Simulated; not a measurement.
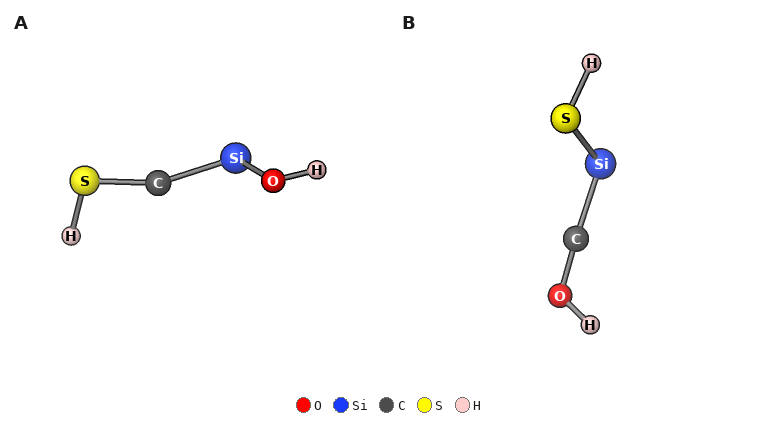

2 stationary structures of one formula. Geometries: PBE0-D4/def2-TZVP. Electronic energies: RHF-CCSD(T) (frozen core)/def2-TZVPP, without zero-point energy. No frequency run is at hand to confirm each as a minimum.

Rank them by energy, lowest first.

A is lowest (C1); B lies 0.653 eV above it (C1).

Two timed runs behind this (CCSD(T)/def2-TZVPP; inputs of 6 atoms) needed 39 s of wall time each, on 2 threads of Arm Neoverse V2. The hosts were shared, and the program was a development build.
